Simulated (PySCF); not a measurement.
# C₂H₆BO₂−: NMR shifts and electronic excitations in gas and solvents, part 2 of 2

PySCF 2.14.0. Atoms count from 0. Earlier steps stand in the parts before.

## 5. Excited states and response: PBE0/def2-SVPD

The job: settings as JSON, then the geometry in Å.

```
{"job": {"kind": "uv", "xc": "PBE0", "basis": "def2-SVPD", "dynamic": true, "nstates": 6, "ntriplets": 0}, "charge": -1, "multiplicity": 1}
B      1.322701     0.190182     0.457701
O      0.169088     1.125734     0.594662
C     -0.790701     0.650392    -0.268183
C     -0.659113    -0.876852    -0.178801
O      0.679286    -1.106295     0.044320
H      1.922405     0.098576     1.553784
H      2.122460     0.570209    -0.447958
H     -1.805849     1.011616     0.004885
H     -0.608768     0.967029    -1.328862
H     -1.303846    -1.257908     0.655994
H     -1.026722    -1.378070    -1.104760
```

With the program's defaults for keys left out, this is: TDDFT PBE0/def2-SVPD, vertical, gas phase, core orbitals frozen in the response.

Standard output:

```text
coarse grid: 9152 points
cycle   1  E = -254.5188352804  dE =  5.727e-01  |g| = 8.512e-01  |ddm| = 4.136e+00
cycle   2  E = -254.1567277647  dE =  3.621e-01  |g| = 1.588e+00  |ddm| = 4.264e+00
cycle   3  E = -254.6837239264  dE = -5.270e-01  |g| = 5.795e-02  |ddm| = 3.376e+00
cycle   4  E = -254.6842475478  dE = -5.236e-04  |g| = 2.976e-02  |ddm| = 1.608e-01
cycle   5  E = -254.6844406705  dE = -1.931e-04  |g| = 1.320e-02  |ddm| = 5.839e-02
cycle   6  E = -254.6844750755  dE = -3.440e-05  |g| = 2.800e-03  |ddm| = 1.782e-02
cycle   7  E = -254.6844765872  dE = -1.512e-06  |g| = 7.459e-04  |ddm| = 4.493e-03
final grid: 88272 points
cycle   8  E = -254.7317698490  dE = -2.583e-05  |g| = 9.888e-03  |ddm| = 1.062e-01
cycle   9  E = -254.7317484012  dE =  2.145e-05  |g| = 1.462e-02  |ddm| = 2.477e-02
cycle  10  E = -254.7317883711  dE = -3.997e-05  |g| = 9.865e-04  |ddm| = 1.453e-02
cycle  11  E = -254.7317886112  dE = -2.401e-07  |g| = 1.896e-04  |ddm| = 1.556e-03
cycle  12  E = -254.7317886194  dE = -8.257e-09  |g| = 4.631e-05  |ddm| = 3.778e-04
cycle  13  E = -254.7317886199  dE = -4.893e-10  |g| = 1.822e-05  |ddm| = 1.058e-04
converged SCF energy = -254.7317886199

Static polarisability (au): isotropic 60.099, principal 53.810 57.957 68.530

Singlet excitations
state   eV       nm        f      main configurations
  1   4.4539    278.4   0.03212   H->L 0.98
  2   5.0887    243.6   0.00462   H->L+1 0.98
  3   5.2443    236.4   0.00209   H->L+2 0.79, H-1->L 0.19
  4   5.4749    226.5   0.00193   H-1->L 0.78, H->L+2 0.19
  5   5.8734    211.1   0.03197   H->L+3 0.97
  6   6.1514    201.6   0.00151   H-1->L+1 0.79, H->L+5 0.14
```

Wall time 17 s (1 thread, shared host).

Frontier orbitals and where they lie:

```csv
orbital,eV,atoms
HOMO−3,-3.68,"O1 56 %, O4 16 %, B0 9 %"
HOMO−2,-3.50,"O4 46 %, C3 13 %, C2 13 %"
HOMO−1,-2.04,"O1 40 %, O4 26 %, C2 9 %"
HOMO,-0.95,"O4 25 %, B0 21 %, H6 18 %"
LUMO,4.50,"B0 25 %, C3 13 %, C2 13 %"
LUMO+1,5.15,"B0 43 %, H7 7 %, H10 7 %"
LUMO+2,5.28,"O4 14 %, H9 14 %, H7 12 %"
```

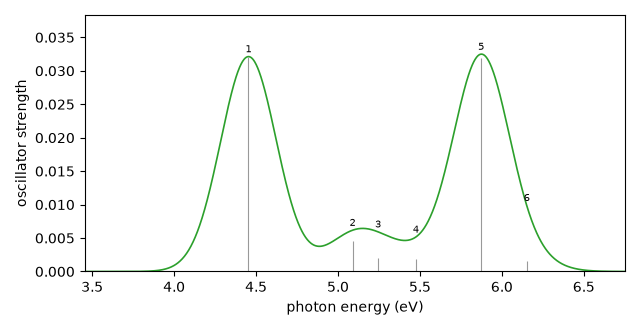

Absorption spectrum from the 6 singlet states computed; above the last one it falls off for lack of states. Lines are broadened to a width of 0.40 eV (Gaussian).

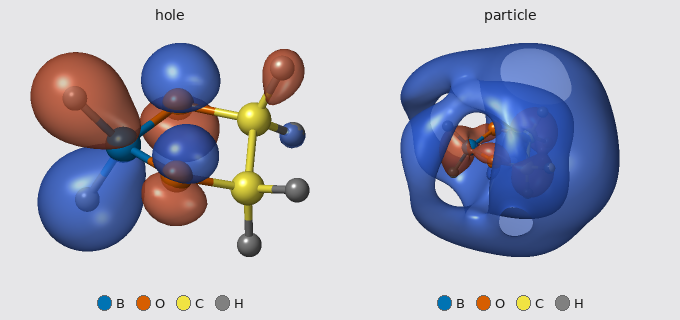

Leading natural transition orbitals of singlet state 1: the electron leaves the hole (left) for the particle orbital (right).

Ground-state properties from the same run:

```csv
property,computed
polarisability (Å³),8.91
HOMO–LUMO gap (eV),5.44
−ε(HOMO) (eV),0.95
C6 with itself (au),1376
```

Orbitals, density, ELF and potential are computed afterwards from the orbital file.

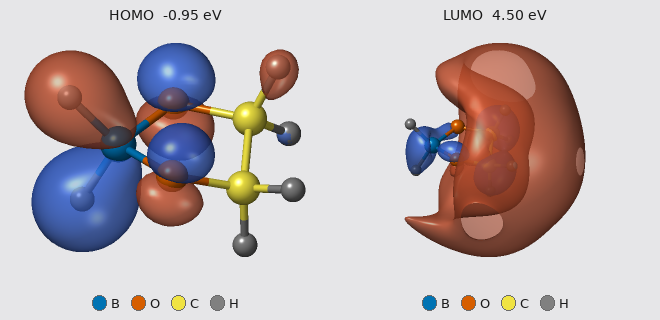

PBE0/def2-SVPD orbitals near the gap, drawn at the value that encloses 70 % of each; the two colours are the two signs. The LUMO is diffuse and is cut off by the edge of the grid.

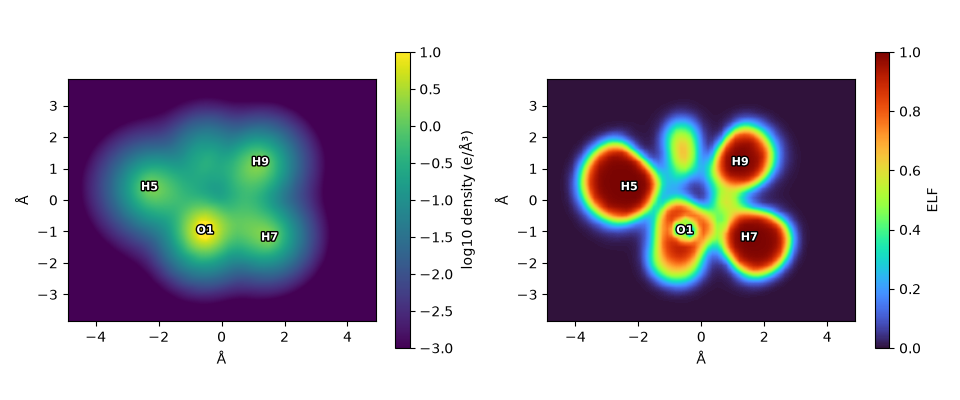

Density (left) and ELF (right) in a plane through or near 4 of the atoms.

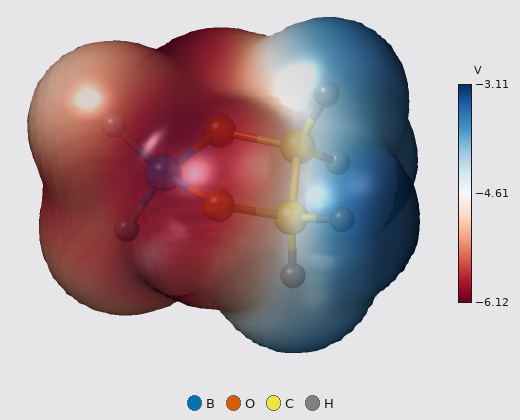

The potential that a unit positive charge feels on the 0.002 e/bohr³ surface, from -6.12 V near O4 to -3.11 V near H7.

## 6. Excited states and response: PBE0/def2-SVPD in acetone

The job, as its differences from that of step 5:

```diff
@@ -1,2 +1,2 @@
-{"job": {"kind": "uv", "xc": "PBE0", "basis": "def2-SVPD", "dynamic": true, "nstates": 6, "ntriplets": 0}, "charge": -1, "multiplicity": 1}
+{"job": {"kind": "uv", "xc": "PBE0", "basis": "def2-SVPD", "solvent": "acetone", "nstates": 6, "ntriplets": 0}, "charge": -1, "multiplicity": 1}
 B      1.322701     0.190182     0.457701
```

Method: TDDFT PBE0/def2-SVPD, vertical, IEF-PCM acetone (non-equilibrium linear response), core orbitals frozen in the response.

Standard output:

```text
coarse grid: 9152 points
cycle   1  E = -254.6289742762  dE =  4.629e-01  |g| = 8.210e-01  |ddm| = 4.142e+00
cycle   2  E = -254.3984725985  dE =  2.305e-01  |g| = 1.375e+00  |ddm| = 2.327e+00
cycle   3  E = -254.7751452541  dE = -3.767e-01  |g| = 5.621e-02  |ddm| = 1.443e+00
cycle   4  E = -254.7757249865  dE = -5.797e-04  |g| = 2.310e-02  |ddm| = 1.347e-01
cycle   5  E = -254.7758642232  dE = -1.392e-04  |g| = 8.120e-03  |ddm| = 4.849e-02
cycle   6  E = -254.7758779439  dE = -1.372e-05  |g| = 2.058e-03  |ddm| = 1.205e-02
cycle   7  E = -254.7758787395  dE = -7.957e-07  |g| = 5.770e-04  |ddm| = 2.745e-03
final grid: 88272 points
cycle   8  E = -254.8231293188  dE = -2.621e-05  |g| = 9.671e-03  |ddm| = 9.872e-02
cycle   9  E = -254.8231105107  dE =  1.881e-05  |g| = 1.404e-02  |ddm| = 2.268e-02
cycle  10  E = -254.8231469290  dE = -3.642e-05  |g| = 8.705e-04  |ddm| = 1.320e-02
cycle  11  E = -254.8231471086  dE = -1.796e-07  |g| = 1.695e-04  |ddm| = 1.297e-03
cycle  12  E = -254.8231471154  dE = -6.772e-09  |g| = 4.033e-05  |ddm| = 2.987e-04
cycle  13  E = -254.8231471158  dE = -3.752e-10  |g| = 1.490e-05  |ddm| = 8.468e-05
converged SCF energy = -254.8231471158

Static polarisability (au): isotropic 74.959, principal 67.622 75.182 82.073

Singlet excitations
state   eV       nm        f      main configurations
  1   5.4398    227.9   0.04788   H->L 0.98
  2   6.1735    200.8   0.00354   H-1->L 0.61, H->L+2 0.33
  3   6.3301    195.9   0.00170   H->L+1 0.93
  4   6.4044    193.6   0.00412   H->L+2 0.56, H-1->L 0.35
  5   6.7358    184.1   0.01013   H->L+3 0.93
  6   7.0028    177.0   0.00926   H->L+4 0.63, H-1->L+1 0.16, H->L+5 0.14
```

Run time: 11 s. Hardware: 1 thread, shared host.

In short: HOMO -5.60 eV, LUMO 0.97 eV; lowest singlet 5.44 eV.

## 7. TDDFT and polarisability: PBE0/def2-SVPD in water

The job, as its differences from that of step 6:

```diff
@@ -1,2 +1,2 @@
-{"job": {"kind": "uv", "xc": "PBE0", "basis": "def2-SVPD", "solvent": "acetone", "nstates": 6, "ntriplets": 0}, "charge": -1, "multiplicity": 1}
+{"job": {"kind": "uv", "xc": "PBE0", "basis": "def2-SVPD", "solvent": "water", "nstates": 6, "ntriplets": 0}, "charge": -1, "multiplicity": 1}
 B      1.322701     0.190182     0.457701
```

With the program's defaults for keys left out, this is: TDDFT PBE0/def2-SVPD, vertical, IEF-PCM water (non-equilibrium linear response), core orbitals frozen in the response.

Standard output:

```text
coarse grid: 9152 points
cycle   1  E = -254.6335285136  dE =  4.583e-01  |g| = 8.197e-01  |ddm| = 4.142e+00
cycle   2  E = -254.4064258385  dE =  2.271e-01  |g| = 1.368e+00  |ddm| = 2.315e+00
cycle   3  E = -254.7789503577  dE = -3.725e-01  |g| = 5.621e-02  |ddm| = 1.425e+00
cycle   4  E = -254.7795347015  dE = -5.843e-04  |g| = 2.285e-02  |ddm| = 1.350e-01
cycle   5  E = -254.7796715295  dE = -1.368e-04  |g| = 8.005e-03  |ddm| = 4.829e-02
cycle   6  E = -254.7796848888  dE = -1.336e-05  |g| = 2.048e-03  |ddm| = 1.197e-02
cycle   7  E = -254.7796856773  dE = -7.885e-07  |g| = 5.796e-04  |ddm| = 2.748e-03
final grid: 88272 points
cycle   8  E = -254.8269328224  dE = -2.621e-05  |g| = 9.676e-03  |ddm| = 9.856e-02
cycle   9  E = -254.8269140739  dE =  1.875e-05  |g| = 1.403e-02  |ddm| = 2.265e-02
cycle  10  E = -254.8269504468  dE = -3.637e-05  |g| = 8.689e-04  |ddm| = 1.318e-02
cycle  11  E = -254.8269506255  dE = -1.787e-07  |g| = 1.689e-04  |ddm| = 1.296e-03
cycle  12  E = -254.8269506323  dE = -6.754e-09  |g| = 4.027e-05  |ddm| = 3.003e-04
cycle  13  E = -254.8269506327  dE = -3.752e-10  |g| = 1.486e-05  |ddm| = 8.506e-05
converged SCF energy = -254.8269506327

Static polarisability (au): isotropic 76.212, principal 68.733 76.863 83.039

Singlet excitations
state   eV       nm        f      main configurations
  1   5.4728    226.5   0.04725   H->L 0.98
  2   6.1961    200.1   0.00350   H-1->L 0.62, H->L+2 0.34
  3   6.3815    194.3   0.00124   H->L+1 0.89
  4   6.4278    192.9   0.00458   H->L+2 0.53, H-1->L 0.34
  5   6.7743    183.0   0.00927   H->L+3 0.94
  6   7.0478    175.9   0.00906   H->L+4 0.62, H-1->L+1 0.16, H->L+5 0.14
```

Run time: 11 s. Hardware: 1 thread, shared host.

In short: HOMO -5.78 eV, LUMO 0.83 eV; lowest singlet 5.47 eV.

## 8. Run by run: NMR shifts

Shifts (ppm), means over like atoms, with basis size and wall time:

```csv
run,C2,H7,H5,B0,O1,functions,time
PBE0/pcSseg-1 in acetone,68.6,3.66,3.32,1.8,39.2,115,9.3 s
PBE0/pcSseg-1 in water,68.6,3.67,3.31,1.8,39.1,115,7.6 s
```

The continuum's effect on the ground state:

```csv
solvent,ε,polarisation energy (Eh)
acetone,20.49,-0.0965
water,78.36,-0.1007
```

## 9. Comparing the runs: electronic excitations

Excitations and ground-state properties, with basis size and wall time:

```csv
run,lowest singlet (eV),brightest (eV),f,gap (eV),α (Å³),functions,time
PBE0/def2-SVPD,4.45,4.45,0.032,5.44,8.91,154,17 s
PBE0/def2-SVPD in acetone,5.44,5.44,0.048,6.57,11.11,154,11 s
PBE0/def2-SVPD in water,5.47,5.47,0.047,6.61,11.29,154,11 s
```

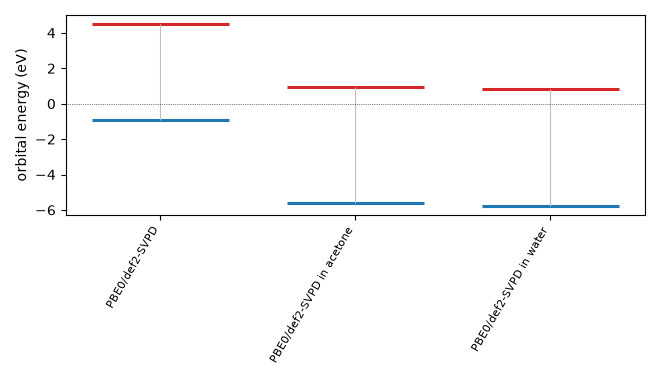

HOMO (blue) and LUMO (red) run by run.

The continuum's effect on the ground state:

```csv
solvent,ε,polarisation energy (Eh)
acetone,20.49,-0.0951
water,78.36,-0.0994
```

## 10. Results

This closing draws on all 2 parts.

| quantity | value |
| --- | --- |
| point group | C1 |
| rotational constants (main isotopes) | 7.75, 7.25, 4.20 GHz |
| 13C shifts against TMS (PBE0/pcSseg-1, acetone, means over atoms taken as alike) | 68.6 ppm |
| 1H shifts against TMS (PBE0/pcSseg-1, acetone, means over atoms taken as alike) | 3.66, 3.32 ppm |
| 11B shifts against BF3·OEt2 (PBE0/pcSseg-1, acetone) | 1.8 ppm |
| 17O shifts against H2O (PBE0/pcSseg-1, acetone, means over atoms taken as alike) | 39.2 ppm |
| lowest singlet (PBE0/def2-SVPD) | 4.45 eV (278 nm), f = 0.032 |
| range of the shift of O1 | 39.1 to 39.2 ppm |
| range of the lowest singlet | 4.45 to 5.47 eV |

In words: Over 10 steps the energy fell by 0.068 eV; of the close pairs, B0–H5 changed most, 1.206 to 1.253 Å. No frequency check was run at this level, so the end point may be a saddle. The most deshielded hydrogen is H7, H8, H9, H10 (mean) (hydrogen on an sp3 CH2 bonded to O), at 3.66 ppm: its carbon carries O, hence the downfield position. At PBE0/pcSseg-1: The widest tensor belongs to O1, O4: span 144 ppm, with a paramagnetic part of -94 ppm. The first singlet state (HOMO→LUMO 0.98) lies at 4.45 eV and is weak. The lowest singlet lies above −ε(HOMO); no detachment energy was computed, so the anion's states may not be bound. Across the 2 runs the shift of O1 (with its like atoms) moves most, between 39.1 (PBE0/pcSseg-1 in water) and 39.2 ppm (PBE0/pcSseg-1 in acetone). The continuum holds electrostatics alone: no hydrogen bonds to the solvent, and the gas-phase geometry is kept. The lowest singlet runs from 4.45 eV (PBE0/def2-SVPD) to 5.47 eV (PBE0/def2-SVPD in water), while the orbital gap spans 5.44 to 6.61 eV. The lowest state need not be the same one in every run.
